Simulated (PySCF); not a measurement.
## Geometry relaxation, with input and output: CH3ClSi2 (part 1 of 3)

System: CH3ClSi2.
Method: RKS PBE-D4/def2-SVP, density fitting (PySCF 2.14.0).

The run did not end well.

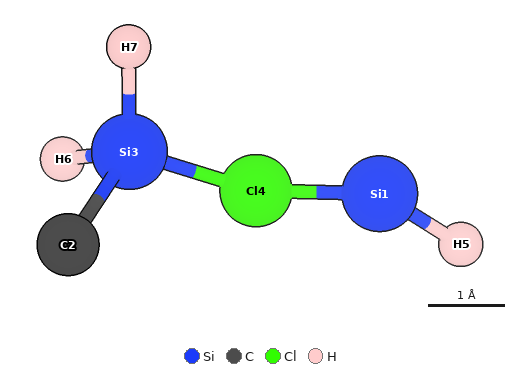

Fig. 1: The structure as given in the input (ball-and-stick view, seen at a tilt; atoms are numbered from 1 in the order of the input).

What the run reported:

- outcome: not converged
- total energy: −29337.6759 eV
- largest force (length of the vector) at the end: 0.131 eV/Å
- hardware: 2 threads of INTEL XEON PLATINUM @ 2.30GHz, 23 GiB of memory available, shared host
- wall time: 8.3 min (CPU time 16 min)
- peak memory: 0.78 GiB

The run did not converge. Its last values are not results.

The input:
```python
import json, numpy as np
from pyscf import gto, scf, dft, mp, cc
EV, BOHR = 27.211386245988, 0.529177210903
mol = gto.M(atom="""
Si -1.607949 1.092145 -1.099871
C 1.094728 -2.409298 -0.109481
Si 0.955065 -0.430218 0.451312
Cl -0.613036 0.324062 -0.054186
H -3.010148 1.560548 -1.009391
H 1.023906 -0.395874 1.932424
H 2.118588 0.270004 -0.141329
""", basis="def2-svp", charge=0, spin=0, max_memory=4335, verbose=0)
def mean_field(mol, dm=None):
    mf = dft.RKS(mol, xc="pbe").density_fit()
    mf.conv_tol = 1e-9; mf.grids.level = 4
    mf.kernel(dm0=dm)
    if not mf.converged: mf = mf.newton().run(mf.mo_coeff, mf.mo_occ)
    assert mf.converged
    return mf
def d4(mol):
    from pyscf.dispersion.dftd4 import DFTD4Dispersion
    real = gto.M(atom=[(mol.atom_pure_symbol(i), mol.atom_coord(i)) for i in range(7)], unit='B', charge=mol.charge, spin=None, basis='def2-svp', verbose=0)
    r = DFTD4Dispersion(real, xc="pbe", atm=True).get_dispersion(grad=True); return r["energy"], r["gradient"]
def energy_and_gradient(mol, dm=None):
    mf = mean_field(mol, dm); e, g = d4(mol)
    return mf, (mf.e_tot + e) * EV, (mf.nuc_grad_method().kernel()[:7] + g) * EV / BOHR
out = {}
# rational-function steps on a BFGS-updated Hessian; the first Hessian (eV/A^2) comes from GFN2-xTB
H = np.load("h0.npy"); x = mol.atom_coords(unit="A").ravel(); dm = old = None; trust = 0.2; steps = []
for it in range(90):
    mol.set_geom_(x.reshape(-1, 3), unit="A"); mf, e, g = energy_and_gradient(mol, dm); g = g.ravel(); dm = mf.make_rdm1()
    print(f"relax step {it + 1}: E = {e:.6f} eV, largest force component {abs(g).max():.4f} eV/A", flush=True); steps.append([e, x.reshape(-1, 3).tolist(), (-g).reshape(-1, 3).tolist()])
    if abs(g).max() < 0.03: out['converged'] = True; break
    if old is not None:
        s, z = x - old[0], g - old[1]
        if s @ z > 1e-8: H = H + np.outer(z, z) / (s @ z) - np.outer(H @ s, H @ s) / (s @ H @ s)
        trust = max(0.03, trust / 2) if e > old[2] + 1e-4 else min(0.35, trust * 1.3)
    w, V = np.linalg.eigh(H); w = np.maximum(abs(w), 0.08); f = V.T @ g; M = np.diag(np.append(w, 0.0)); M[-1, :-1] = M[:-1, -1] = f
    dx = V @ (-f / (w - np.linalg.eigvalsh(M)[0])); big = np.linalg.norm(dx.reshape(-1, 3), axis=1).max(); dx *= min(1, trust / big)
    old = (x, g, e); x = x + dx
out.update(energy=e, forces=steps[-1][2], positions=steps[-1][1], steps=steps)
out['s2'] = mf.spin_square()[0]; out['nelec'] = mol.nelec
print(f"Total energy {out['energy']:.6f} eV, <S^2> {out['s2']:.4f}")
json.dump(out, open("out.json", "w"), default=float)
```

Launch command:
```bash
OMP_NUM_THREADS=2 python run.py
```

What the program printed:
```
9 eV, largest force component 0.5130 eV/A
relax step 10: E = -29332.420795 eV, largest force component 0.2964 eV/A
relax step 11: E = -29332.438584 eV, largest force component 0.3269 eV/A
relax step 12: E = -29332.444050 eV, largest force component 0.3307 eV/A
relax step 13: E = -29332.448374 eV, largest force component 0.1452 eV/A
relax step 14: E = -29332.450303 eV, largest force component 0.1605 eV/A
relax step 15: E = -29332.452254 eV, largest force component 0.0990 eV/A
relax step 16: E = -29332.453730 eV, largest force component 0.0813 eV/A
relax step 17: E = -29332.454630 eV, largest force component 0.0694 eV/A
relax step 18: E = -29332.455449 eV, largest force component 0.0791 eV/A
relax step 19: E = -29332.455972 eV, largest force component 0.0578 eV/A
relax step 20: E = -29332.456722 eV, largest force component 0.0742 eV/A
relax step 21: E = -29332.458099 eV, largest force component 0.0926 eV/A
relax step 22: E = -29332.459696 eV, largest force component 0.1089 eV/A
relax step 23: E = -29332.462057 eV, largest force component 0.0841 eV/A
relax step 24: E = -29332.464446 eV, largest force component 0.0628 eV/A
relax step 25: E = -29332.467139 eV, largest force component 0.0489 eV/A
relax step 26: E = -29332.469397 eV, largest force component 0.0894 eV/A
relax step 27: E = -29332.471491 eV, largest force component 0.1253 eV/A
relax step 28: E = -29332.472339 eV, largest force component 0.1552 eV/A
relax step 29: E = -29332.473614 eV, largest force component 0.1632 eV/A
relax step 30: E = -29332.474234 eV, largest force component 0.0805 eV/A
relax step 31: E = -29332.474818 eV, largest force component 0.0970 eV/A
relax step 32: E = -29332.475644 eV, largest force component 0.0966 eV/A
relax step 33: E = -29332.476983 eV, largest force component 0.0685 eV/A
relax step 34: E = -29332.479597 eV, largest force component 0.1070 eV/A
relax step 35: E = -29332.481720 eV, largest force component 0.1102 eV/A
relax step 36: E = -29332.484767 eV, largest force component 0.1207 eV/A
relax step 37: E = -29332.489102 eV, largest force component 0.1502 eV/A
relax step 38: E = -29332.495960 eV, largest force component 0.1958 eV/A
relax step 39: E = -29332.505251 eV, largest force component 0.4099 eV/A
relax step 40: E = -29332.528260 eV, largest force component 0.4206 eV/A
relax step 41: E = -29332.557375 eV, largest force component 0.8359 eV/A
relax step 42: E = -29332.732180 eV, largest force component 1.1568 eV/A
relax step 43: E = -29333.432872 eV, largest force component 2.9403 eV/A
relax step 44: E = -29335.422453 eV, largest force component 3.5872 eV/A
relax step 45: E = -29330.726085 eV, largest force component 27.3998 eV/A
relax step 46: E = -29335.723501 eV, largest force component 5.8547 eV/A
relax step 47: E = -29336.266166 eV, largest force component 2.1409 eV/A
relax step 48: E = -29336.531658 eV, largest force component 1.6694 eV/A
relax step 49: E = -29336.101698 eV, largest force component 3.6912 eV/A
relax step 50: E = -29336.557750 eV, largest force component 1.5090 eV/A
relax step 51: E = -29336.656939 eV, largest force component 1.0354 eV/A
relax step 52: E = -29336.679977 eV, largest force component 0.7249 eV/A
relax step 53: E = -29336.552217 eV, largest force component 2.3768 eV/A
relax step 54: E = -29336.664464 eV, largest force component 1.4105 eV/A
relax step 55: E = -29336.682538 eV, largest force component 1.2613 eV/A
relax step 56: E = -29336.751198 eV, largest force component 0.6845 eV/A
relax step 57: E = -29336.635814 eV, largest force component 1.2697 eV/A
relax step 58: E = -29336.764348 eV, largest force component 0.5660 eV/A
relax step 59: E = -29336.775561 eV, largest force component 0.7541 eV/A
relax step 60: E = -29336.783529 eV, largest force component 0.5910 eV/A
relax step 61: E = -29336.800611 eV, largest force component 0.6501 eV/A
relax step 62: E = -29336.820136 eV, largest force component 0.4013 eV/A
relax step 63: E = -29336.862945 eV, largest force component 0.8804 eV/A
relax step 64: E = -29336.910440 eV, largest force component 0.9822 eV/A
relax step 65: E = -29336.961766 eV, largest force component 0.4225 eV/A
relax step 66: E = -29337.022899 eV, largest force component 1.1831 eV/A
relax step 67: E = -29337.069572 eV, largest force component 0.9783 eV/A
relax step 68: E = -29337.124162 eV, largest force component 0.7908 eV/A
relax step 69: E = -29337.184311 eV, largest force component 1.5482 eV/A
relax step 70: E = -29337.243109 eV, largest force component 1.2637 eV/A
relax step 71: E = -29337.342098 eV, largest force component 0.6936 eV/A
relax step 72: E = -29337.385390 eV, largest force component 1.1325 eV/A
relax step 73: E = -29337.429833 eV, largest force component 0.5999 eV/A
relax step 74: E = -29337.457549 eV, largest force component 0.5480 eV/A
relax step 75: E = -29337.494529 eV, largest force component 1.0427 eV/A
relax step 76: E = -29337.532655 eV, largest force component 0.5829 eV/A
relax step 77: E = -29337.572311 eV, largest force component 0.2638 eV/A
relax step 78: E = -29337.577715 eV, largest force component 0.7640 eV/A
relax step 79: E = -29337.601821 eV, largest force component 0.7261 eV/A
relax step 80: E = -29337.614231 eV, largest force component 0.7694 eV/A
relax step 81: E = -29337.639390 eV, largest force component 0.4326 eV/A
relax step 82: E = -29337.648923 eV, largest force component 0.2208 eV/A
relax step 83: E = -29337.658413 eV, largest force component 0.2729 eV/A
relax step 84: E = -29337.662215 eV, largest force component 0.2049 eV/A
relax step 85: E = -29337.664502 eV, largest force component 0.1770 eV/A
relax step 86: E = -29337.665409 eV, largest force component 0.1933 eV/A
relax step 87: E = -29337.667362 eV, largest force component 0.0816 eV/A
relax step 88: E = -29337.670984 eV, largest force component 0.0864 eV/A
relax step 89: E = -29337.674250 eV, largest force component 0.1390 eV/A
relax step 90: E = -29337.675930 eV, largest force component 0.1258 eV/A
```

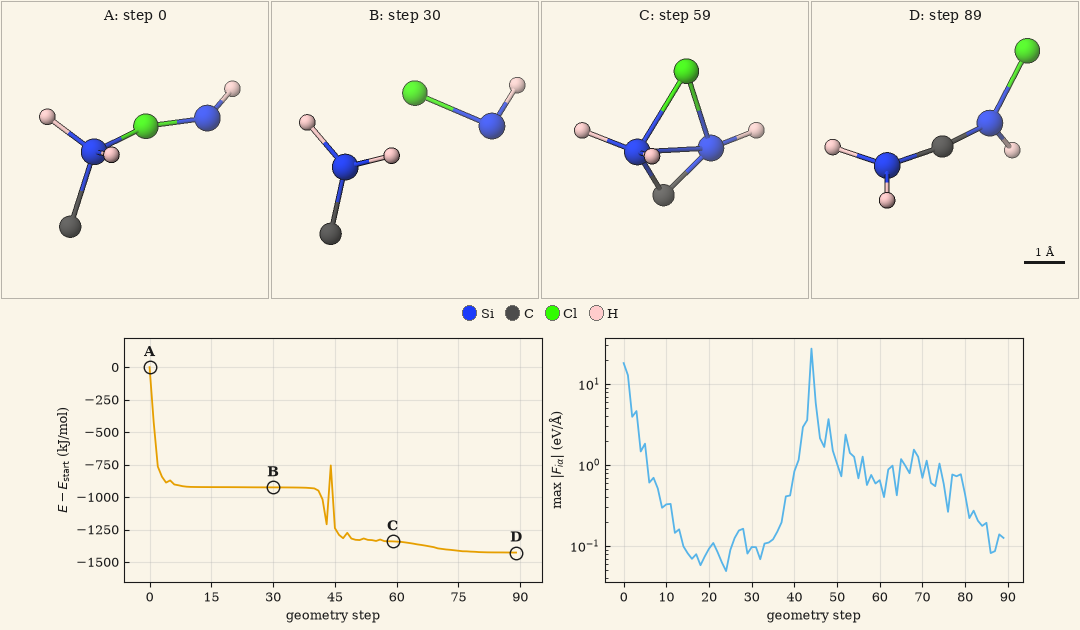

Fig. 2: Frames of the relaxation (ball-and-stick view, seen at a tilt) above the curves, on which the letters mark them (steps are counted from 0).

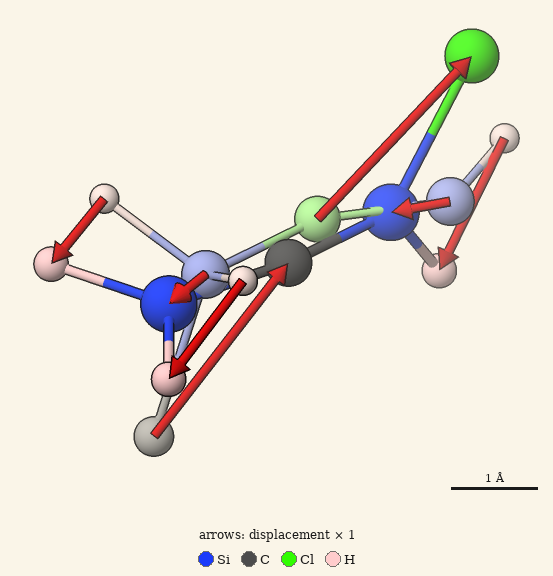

Fig. 3: Start (faint) and end (solid) with the displacements as red arrows, at true length (ball-and-stick view, seen at a tilt). The two geometries are laid on each other by the best rigid fit. The relaxation stopped without meeting its thresholds, so the last structure isn't shown to be converged. The largest move after the best rigid fit is that of Cl4, 2.64 Å. Largest moves by element: Cl 2.64 Å, C 2.57 Å, H 1.73 Å, Si 0.71 Å. Distances before and after: Si3–Cl4 1.812 → 4.860 Å, Si1–C2 4.533 → 1.689 Å, Si1–Cl4 1.635 → 2.070 Å, C2–Si3 2.062 → 1.696 Å. New bonds form: Si1–C2 (4.53 → 1.69 Å). Bonds break: Si3–Cl4 (1.81 → 4.86 Å). Among the angles that change: Cl4–Si1–H5 133.3° → 108.7°, C2–Si3–H7 107.0° → 124.4°, C2–Si3–H6 106.9° → 122.5°. After 89 geometry steps the energy has fallen by 1427.2 kJ/mol. Largest force component: 18 eV/Å at the start, 0.13 eV/Å at the end. (Atoms are counted from 1 in the order of the input.)

```
Total energy -29337.675930 eV, <S^2> 0.0000
```

Trajectory as extended XYZ (Å, eV, eV/Å), 90 frames, from step=1 to step=90:
```
7
Properties=species:S:1:pos:R:3:forces:R:3 step=1 energy=-29322.88357
Si   -1.6079    1.0921   -1.0999  -11.9748  11.8750 -18.1545
C     1.0947   -2.4093   -0.1095   -0.4658   2.2671   0.6057
Si    0.9551   -0.4302    0.4513    9.8364  -8.1712   2.2926
Cl   -0.6130    0.3241   -0.0542    4.0087  -6.4759  13.4348
H    -3.0101    1.5605   -1.0094   -1.1388  -0.6258   1.7751
H     1.0239   -0.3959    1.9324   -0.2536   0.3662   0.4177
H     2.1186    0.2700   -0.1413   -0.0120   0.7647  -0.3716
7
Properties=species:S:1:pos:R:3:forces:R:3 step=2 energy=-29327.27936
Si   -1.5396    1.1675   -1.2656   -7.6037   8.2137 -12.8465
C     1.0858   -2.3009   -0.0691   -0.0289  -1.7869  -0.5033
Si    0.9946   -0.6258    0.4379    6.5257  -1.7764   2.2794
Cl   -0.6424    0.3455   -0.0413    1.5808  -3.7808  10.5669
H    -3.0377    1.5085   -0.8953    0.3777  -0.7685   0.8938
H     1.0133   -0.3758    1.9459   -0.3358   0.0039  -0.2960
H     2.0871    0.2924   -0.1429   -0.5154  -0.1042  -0.0939
7
Properties=species:S:1:pos:R:3:forces:R:3 step=3 energy=-29330.81284
Si   -1.5101    1.2896   -1.4933   -2.9964   2.7142  -3.8744
C     1.0999   -2.4613   -0.0883    0.0251   1.5761   0.5889
Si    1.1137   -0.6224    0.4996    2.4202  -3.2427   0.0159
Cl   -0.7763    0.4004    0.0753   -0.5209  -0.7355   3.9420
H    -3.0794    1.5046   -0.8646    1.3828  -0.4817  -0.3967
H     0.9881   -0.3883    1.9936   -0.0739   0.0319  -0.2156
H     2.1254    0.2889   -0.1528   -0.2376   0.1367  -0.0605
7
Properties=species:S:1:pos:R:3:forces:R:3 step=4 energy=-29331.62344
Si   -1.5036    1.3695   -1.5139    0.0884   0.1795  -0.3056
C     1.1320   -2.4276    0.0428   -0.2176  -4.6384  -1.0788
Si    1.2266   -0.8191    0.4406    1.0524   4.6410   2.4643
Cl   -0.9032    0.4279    0.3450   -1.3153   0.8315  -0.2702
H    -3.0107    1.5855   -1.1855    0.1207  -0.2125   0.2538
H     0.9057   -0.4039    1.9486    0.3911  -0.7091  -0.8340
H     2.1141    0.2788   -0.1082   -0.1201  -0.0919  -0.2301
7
Properties=species:S:1:pos:R:3:forces:R:3 step=5 energy=-29332.09243
Si   -1.5527    1.4056   -1.5455    0.5474  -0.0780   0.1390
C     1.0385   -2.5559    0.1133    0.2848   1.1818   0.2178
Si    1.2783   -0.7351    0.4773    0.3718  -1.4693  -0.4764
Cl   -0.9566    0.4713    0.3835   -0.8464   0.7263  -0.5277
H    -3.0269    1.5913   -1.1798   -0.2457  -0.1573   0.2629
H     1.0864   -0.5132    1.9386    0.1019  -0.0276   0.3376
H     2.0933    0.3464   -0.2188   -0.2142  -0.1764   0.0464
7
Properties=species:S:1:pos:R:3:forces:R:3 step=6 energy=-29331.91889
Si   -1.5166    1.5219   -1.6410   -1.2887  -0.3906   1.4898
C     1.1319   -2.4952   -0.0264    0.0384  -0.0047   0.0175
Si    1.1956   -0.7693    0.5256    0.8251   0.3020  -1.8348
Cl   -0.9597    0.5546    0.2973   -0.1357   0.4056  -0.2859
H    -2.9998    1.4430   -0.8639    0.9653   0.2683  -1.1384
H     1.1882   -0.6231    1.9585   -0.0399   0.1714   1.2583
H     1.9197    0.3778   -0.2821   -0.3646  -0.7528   0.4933
7
Properties=species:S:1:pos:R:3:forces:R:3 step=7 energy=-29332.24346
Si   -1.5942    1.5296   -1.4843   -0.1711  -0.1946   0.6065
C     1.1691   -2.5004   -0.0531   -0.0063  -0.4414  -0.1214
Si    1.2463   -0.7832    0.4389    0.5515   0.0898   0.0138
Cl   -0.9881    0.5514    0.4089   -0.5328   0.5700  -0.4290
H    -3.0780    1.5505   -0.9746    0.2523  -0.0203  -0.1881
H     1.2067   -0.6369    1.9324   -0.0039   0.0053   0.1183
H     1.9972    0.2979   -0.3007   -0.0908  -0.0085  -0.0004
7
Properties=species:S:1:pos:R:3:forces:R:3 step=8 energy=-29332.30602
Si   -1.7068    1.5559   -1.2884    0.3329  -0.1421   0.2481
C     1.2327   -2.5279   -0.1841   -0.0043  -0.2096  -0.0788
Si    1.3169   -0.8144    0.3346    0.6956   0.4469  -0.2178
Cl   -1.0157    0.5557    0.5332   -0.5831   0.4771  -0.3394
H    -3.1764    1.5737   -0.8335   -0.1205  -0.0690   0.1083
H     1.3260   -0.6918    1.8388    0.0131  -0.0144  -0.0229
H     1.9782    0.3588   -0.4337   -0.3338  -0.4894   0.3029
7
Properties=species:S:1:pos:R:3:forces:R:3 step=9 energy=-29332.37974
Si   -1.8224    1.6630   -1.0520    0.5130  -0.1298   0.0858
C     1.2129   -2.5710   -0.3552   -0.0046   0.0401  -0.0205
Si    1.3932   -0.8617    0.1782    0.2318  -0.3138   0.4356
Cl   -1.0457    0.6160    0.6798   -0.4188   0.3590  -0.2836
H    -3.2723    1.6526   -0.5727   -0.2844  -0.0671   0.2029
H     1.4730   -0.7404    1.6996   -0.0025  -0.0265  -0.3465
H     2.0130    0.2497   -0.6098   -0.0347   0.1382  -0.0737
7
Properties=species:S:1:pos:R:3:forces:R:3 step=10 energy=-29332.42080
Si   -1.9315    1.7252   -0.8443    0.1646  -0.1280   0.1452
C     1.2670   -2.5678   -0.5527   -0.0209   0.0099  -0.0323
Si    1.4666   -0.8899    0.0577    0.2469  -0.0261   0.1868
Cl   -1.0750    0.6397    0.8074   -0.2964   0.2471  -0.2225
H    -3.3931    1.6476   -0.3261    0.0548  -0.0479   0.0828
H     1.6101   -0.8209    1.5709   -0.0204   0.0196  -0.2603
H     2.0070    0.2740   -0.7444   -0.1286  -0.0748   0.1005
7
Properties=species:S:1:pos:R:3:forces:R:3 step=11 energy=-29332.43858
Si   -1.9670    1.8098   -0.7111    0.0572  -0.1569   0.1929
C     1.2372   -2.5916   -0.7205    0.0290   0.2966   0.0883
Si    1.5011   -0.9434   -0.0198    0.0635  -0.3269  -0.1519
Cl   -1.0758    0.6682    0.8731   -0.1721   0.1851  -0.1894
H    -3.4076    1.7043   -0.1290    0.0920  -0.0005  -0.0047
H     1.6607   -0.8888    1.4716    0.0009   0.0074   0.0578
H     2.0001    0.2470   -0.7945   -0.0707  -0.0043   0.0074
7
Properties=species:S:1:pos:R:3:forces:R:3 step=12 energy=-29332.44405
Si   -2.0132    1.8218   -0.6376    0.0206  -0.1178   0.1404
C     1.1937   -2.6219   -0.6990   -0.0558  -0.2054  -0.1059
Si    1.5254   -0.9784   -0.0807    0.1744   0.3307   0.0608
Cl   -1.0727    0.6992    0.9154   -0.0559   0.0974  -0.1101
H    -3.4184    1.7295    0.0216    0.0404   0.0283  -0.0378
H     1.7673   -0.8267    1.3971   -0.0177  -0.0240  -0.0099
H     1.9636    0.1856   -0.9426   -0.1051  -0.1086   0.0621
7
Properties=species:S:1:pos:R:3:forces:R:3 step=13 energy=-29332.44837
Si   -2.0036    1.8676   -0.5936    0.1452  -0.0887   0.0394
C     1.1619   -2.6261   -0.7758    0.0015   0.0529  -0.0041
Si    1.5295   -1.0026   -0.0945    0.0529  -0.0174  -0.0750
Cl   -1.0635    0.7080    0.9291   -0.0574   0.0827  -0.0836
H    -3.3980    1.7939    0.0680   -0.0745   0.0069   0.0389
H     1.7675   -0.8923    1.3838    0.0011   0.0088   0.0370
H     1.9565    0.1683   -0.9441   -0.0679  -0.0450   0.0470
7
Properties=species:S:1:pos:R:3:forces:R:3 step=14 energy=-29332.45030
Si   -1.9943    1.8837   -0.5794    0.0368  -0.0581   0.0298
C     1.1652   -2.6205   -0.8242    0.0205   0.1306   0.0367
Si    1.5314   -1.0113   -0.0990   -0.0002  -0.1605  -0.0599
Cl   -1.0538    0.7127    0.9265   -0.0154   0.0378  -0.0283
H    -3.3900    1.8037    0.0918   -0.0099   0.0188  -0.0048
H     1.7606   -0.9136    1.3812    0.0023   0.0027   0.0384
H     1.9451    0.1700   -0.9299   -0.0333   0.0289  -0.0122
7
Properties=species:S:1:pos:R:3:forces:R:3 step=15 energy=-29332.45225
Si   -1.9855    1.8901   -0.5674   -0.0057  -0.0070  -0.0356
C     1.1806   -2.6108   -0.8653    0.0147   0.0982   0.0299
Si    1.5360   -1.0194   -0.1003    0.0035  -0.0990  -0.0775
Cl   -1.0430    0.7127    0.9234    0.0123  -0.0117   0.0401
H    -3.3805    1.8142    0.1077    0.0012   0.0151  -0.0032
H     1.7600   -0.9347    1.3814    0.0057   0.0046   0.0359
H     1.9207    0.1808   -0.9216   -0.0312  -0.0002   0.0103
7
Properties=species:S:1:pos:R:3:forces:R:3 step=16 energy=-29332.45373
Si   -1.9647    1.8964   -0.5737   -0.0118   0.0217  -0.0786
C     1.1908   -2.6024   -0.8946   -0.0001   0.0190  -0.0032
Si    1.5349   -1.0307   -0.0934    0.0177  -0.0058  -0.0142
Cl   -1.0314    0.7115    0.9126    0.0209  -0.0377   0.0813
H    -3.3589    1.8355    0.1026   -0.0081   0.0119   0.0053
H     1.7545   -0.9593    1.3920    0.0021   0.0011  -0.0037
H     1.8908    0.1884   -0.9006   -0.0205  -0.0104   0.0128
7
Properties=species:S:1:pos:R:3:forces:R:3 step=17 energy=-29332.45463
Si   -1.9455    1.9067   -0.5777    0.0077   0.0079  -0.0647
C     1.1988   -2.5934   -0.9357    0.0074   0.0397   0.0124
Si    1.5342   -1.0438   -0.0871    0.0061  -0.0024  -0.0364
Cl   -1.0262    0.7068    0.9081    0.0011  -0.0244   0.0694
H    -3.3402    1.8621    0.0982   -0.0111   0.0097   0.0094
H     1.7477   -0.9974    1.4011    0.0022   0.0047  -0.0194
H     1.8654    0.1974   -0.8739   -0.0134  -0.0357   0.0290
```

Hardware: 2 threads of Intel Xeon Platinum 8581C. The machine was shared with other jobs.
